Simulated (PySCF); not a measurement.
**Run report: C5H9Si (charge +1), geometry relaxation**

The run: geometry relaxation of C5H9Si, charge +1. Method and program: PBE0-D3(BJ)/def2-SVP geometry optimisation, gas phase (PySCF 2.14.0).

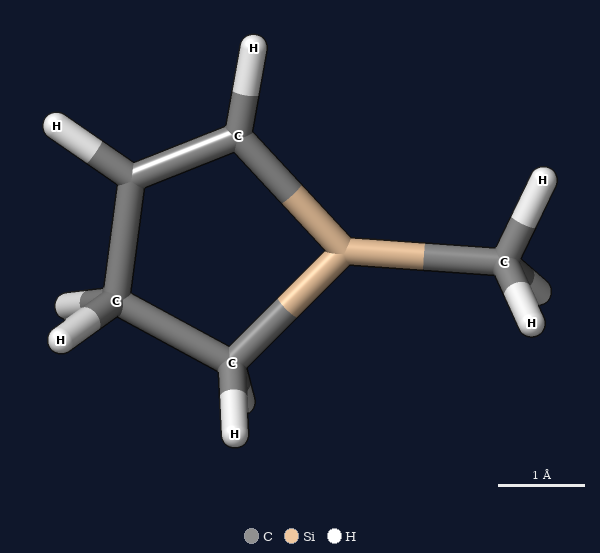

**Figure 1.** The starting structure (stick view, seen at a tilt).

**Input file**
```
{"job": {"xc": "PBE0", "basis": "def2-SVP", "d3": "d3bj", "grid": 1, "kind": "geom"}, "charge": 1, "multiplicity": 1}
C      0.400186    -1.266331    -0.009478
Si    -0.501315     0.218911     0.638460
C     -2.034726     0.519151     1.673747
C      0.722274     1.446591    -0.139855
C      1.768783     0.577159    -0.874121
C      1.474693    -0.872798    -0.716999
H     -2.762867     1.123676     1.131402
H     -2.519252    -0.417530     1.951810
H     -1.789552     1.053380     2.592510
H      0.238769     2.131022    -0.836601
H      1.206352     2.077522     0.605453
H      1.796684     0.815631    -1.940223
H      2.776049     0.775498    -0.499891
H      2.146806    -1.574954    -1.187655
H      0.148027    -2.304455     0.128704
```

The first line tells a small driver script what to run in PySCF; the rest is the geometry in Å.

Hardware: 1 CPU thread, shared host.

Launched with:
```bash
OMP_NUM_THREADS=1 python <driver script> task.json out
```

**The program's output**
```
step   0  E = -484.58787479  max force = 0.026547
step   1  E = -484.59340909  max force = 0.012517
step   2  E = -484.59406982  max force = 0.011831
step   3  E = -484.59469139  max force = 0.003296
step   4  E = -484.59480907  max force = 0.001035
step   5  E = -484.59482312  max force = 0.000371
optimisation converged
```

**Trajectory as extended XYZ (Å, eV, eV/Å), 6 frames, from step=0 to step=5**
```
15
Properties=species:S:1:pos:R:3:forces:R:3 step=0 energy=-13186.30772
C     0.4002   -1.2663   -0.0095   -1.3651   0.4198   0.9227
Si   -0.5013    0.2189    0.6385    1.0271  -0.0471  -0.6802
C    -2.0347    0.5192    1.6738    0.7078  -0.4936  -0.5076
C     0.7223    1.4466   -0.1399   -0.1285  -0.7694   0.0495
C     1.7688    0.5772   -0.8741   -0.6904  -0.0282   0.4699
C     1.4747   -0.8728   -0.7170    0.0480   0.9381  -0.0090
H    -2.7629    1.1237    1.1314   -0.1575   0.2974  -0.3345
H    -2.5192   -0.4175    1.9518   -0.0715  -0.3705   0.0328
H    -1.7895    1.0534    2.5925    0.2617   0.2689   0.3000
H     0.2388    2.1310   -0.8366   -0.3441   0.3467  -0.1841
H     1.2064    2.0775    0.6055    0.0544   0.3213   0.4077
H     1.7967    0.8156   -1.9402    0.0805   0.0956  -0.3735
H     2.7761    0.7755   -0.4999    0.3782   0.0838   0.0695
H     2.1468   -1.5750   -1.1877    0.3242  -0.4947  -0.2304
H     0.1480   -2.3045    0.1287   -0.1248  -0.5680   0.0670
15
Properties=species:S:1:pos:R:3:forces:R:3 step=1 energy=-13186.45832
C     0.3273   -1.2335    0.1273    0.1527   0.4976  -0.1917
Si   -0.4703    0.3267    0.5561   -0.2253  -0.6437   0.2597
C    -2.0682    0.4799    1.4545    0.1396   0.3402  -0.0589
C     0.7780    1.5116   -0.1275   -0.0947   0.0432  -0.0347
C     1.8044    0.5599   -0.7677    0.1163   0.1171  -0.0910
C     1.4536   -0.8742   -0.5575    0.0098  -0.2338  -0.0040
H    -2.7947    1.0681    0.8680    0.0031   0.0224   0.0299
H    -2.5016   -0.5052    1.6817    0.0994  -0.0333  -0.0629
H    -1.9008    1.0232    2.4017   -0.0522   0.0216  -0.0082
H     0.3324    2.2154   -0.8552    0.0126  -0.0685   0.0480
H     1.2240    2.1552    0.6542   -0.0829  -0.0888   0.0037
H     1.8941    0.7468   -1.8546    0.0108  -0.0371   0.0565
H     2.8228    0.7373   -0.3757   -0.0379  -0.0102  -0.0117
H     2.1318   -1.6311   -0.9776   -0.0221   0.0572   0.0350
H     0.0408   -2.2741    0.2887   -0.0293   0.0160   0.0304
15
Properties=species:S:1:pos:R:3:forces:R:3 step=2 energy=-13186.47630
C     0.3654   -1.2413    0.0882   -0.0907  -0.6084   0.0108
Si   -0.4944    0.2564    0.5719    0.2800   0.0796  -0.1446
C    -2.0696    0.5274    1.4641    0.0505  -0.0307   0.0228
C     0.7354    1.4579   -0.1141    0.0147   0.0044  -0.0599
C     1.8026    0.5557   -0.7655    0.0989   0.1469  -0.0459
C     1.4996   -0.8922   -0.5837   -0.2872   0.4163   0.1699
H    -2.7681    1.1363    0.8649    0.0365  -0.0167  -0.0400
H    -2.5396   -0.4361    1.7070   -0.0558   0.0034   0.0285
H    -1.8811    1.0851    2.3986    0.0168  -0.0221  -0.0126
H     0.2714    2.1575   -0.8306    0.0116   0.0125  -0.0069
H     1.1541    2.0989    0.6812    0.0024   0.0151   0.0153
H     1.8968    0.7608   -1.8469    0.0143   0.0194  -0.0060
H     2.8094    0.7614   -0.3608    0.0109   0.0176  -0.0090
H     2.1948   -1.6337   -0.9988   -0.0531  -0.0015   0.0397
H     0.0971   -2.2880    0.2407   -0.0497  -0.0359   0.0380
15
Properties=species:S:1:pos:R:3:forces:R:3 step=3 energy=-13186.49321
C     0.3522   -1.2717    0.0875   -0.0857   0.0167   0.0378
Si   -0.4858    0.2399    0.5675    0.1218   0.1127  -0.0937
C    -2.0528    0.5285    1.4600   -0.0101  -0.0413   0.0504
C     0.7315    1.4574   -0.1177   -0.0547   0.0635   0.0196
C     1.8023    0.5666   -0.7645   -0.1234   0.0279   0.0874
C     1.4781   -0.8756   -0.5714    0.1695  -0.1336  -0.0976
H    -2.7420    1.1418    0.8552    0.0131  -0.0075  -0.0288
H    -2.5337   -0.4292    1.7063   -0.0561   0.0212   0.0297
H    -1.8591    1.0885    2.3916    0.0064  -0.0128  -0.0016
H     0.2634    2.1552   -0.8325   -0.0234   0.0167   0.0014
H     1.1417    2.0978    0.6821   -0.0069   0.0292   0.0247
H     1.9022    0.7677   -1.8459   -0.0060  -0.0217  -0.0120
H     2.8075    0.7709   -0.3556    0.0040  -0.0342   0.0069
H     2.1796   -1.6106   -0.9833    0.0190  -0.0549  -0.0115
H     0.0887   -2.3210    0.2372    0.0325   0.0181  -0.0128
15
Properties=species:S:1:pos:R:3:forces:R:3 step=4 energy=-13186.49641
C     0.3518   -1.2694    0.0863   -0.0137   0.0401  -0.0011
Si   -0.4806    0.2482    0.5637   -0.0146  -0.0532   0.0013
C    -2.0506    0.5236    1.4607    0.0140  -0.0152   0.0181
C     0.7310    1.4660   -0.1181   -0.0035   0.0111   0.0073
C     1.7981    0.5655   -0.7619    0.0170   0.0051  -0.0118
C     1.4812   -0.8816   -0.5740    0.0009  -0.0061  -0.0009
H    -2.7377    1.1369    0.8534    0.0027   0.0056  -0.0113
H    -2.5372   -0.4310    1.7093   -0.0093   0.0155   0.0023
H    -1.8567    1.0836    2.3920   -0.0006   0.0044  -0.0002
H     0.2624    2.1641   -0.8332   -0.0005  -0.0110  -0.0036
H     1.1410    2.1079    0.6819   -0.0018  -0.0041   0.0002
H     1.8990    0.7643   -1.8438    0.0025  -0.0003  -0.0012
H     2.8043    0.7656   -0.3531    0.0012  -0.0047   0.0008
H     2.1815   -1.6202   -0.9851    0.0030   0.0090  -0.0003
H     0.0864   -2.3173    0.2382    0.0028   0.0038   0.0004
15
Properties=species:S:1:pos:R:3:forces:R:3 step=5 energy=-13186.49679
C     0.3536   -1.2720    0.0826   -0.0048  -0.0011  -0.0005
Si   -0.4819    0.2413    0.5643   -0.0024  -0.0064  -0.0053
C    -2.0495    0.5257    1.4626    0.0068  -0.0191   0.0114
C     0.7274    1.4622   -0.1173    0.0030   0.0080   0.0091
C     1.7978    0.5660   -0.7617    0.0018   0.0011  -0.0048
C     1.4833   -0.8818   -0.5759   -0.0045   0.0048   0.0016
H    -2.7313    1.1419    0.8519    0.0031   0.0038  -0.0068
H    -2.5446   -0.4234    1.7149   -0.0068   0.0082   0.0018
H    -1.8521    1.0884    2.3916    0.0022   0.0040  -0.0017
H     0.2568    2.1591   -0.8322   -0.0009  -0.0054  -0.0036
H     1.1349    2.1043    0.6837   -0.0002   0.0006  -0.0029
H     1.8997    0.7661   -1.8433    0.0015   0.0018   0.0002
H     2.8033    0.7671   -0.3515   -0.0001  -0.0016   0.0017
H     2.1858   -1.6182   -0.9868   -0.0001   0.0027   0.0004
H     0.0908   -2.3206    0.2334    0.0012  -0.0015  -0.0006
```

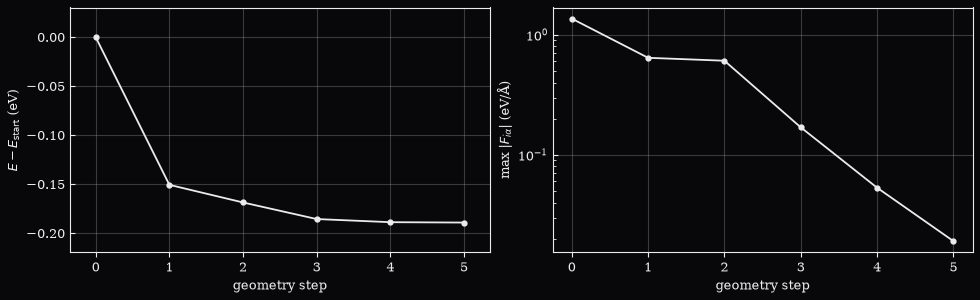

**Figure 2.** Progress of the relaxation, step by step (steps are counted from 0).

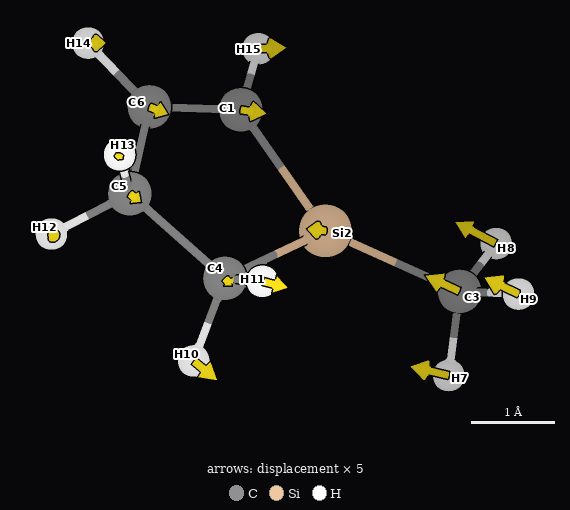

**Figure 3.** The starting structure with the displacements as yellow arrows, magnified 5 times (ball-and-stick view, seen at a tilt). The two geometries are laid on each other by the best rigid fit. The largest move after the best rigid fit is that of H8, 0.12 Å. Largest moves by element: H 0.12 Å, C 0.10 Å, Si 0.06 Å. Distances before and after: C1–Si2 1.854 → 1.794 Å, Si2–C4 1.900 → 1.849 Å, Si2–C3 1.874 → 1.829 Å, C1–C6 1.345 → 1.365 Å. Among the angles that change: C1–Si2–C4 93.5° → 98.8°, C1–Si2–C3 136.0° → 131.5°, Si2–C1–C6 109.7° → 105.9°. Over 5 geometry steps the energy falls by 0.189 eV. Largest force component: 1.4 eV/Å at the start, 0.019 eV/Å at the end. (Atoms are counted from 1 in the order of the input.)

**Results in brief**

- outcome: converged
- total energy: −484.594823 hartree
- point group: C1
- wall time: 44 s
- peak memory: 0.58 GiB

Hardware: one thread of Arm Neoverse V1. The machine was shared with other jobs.
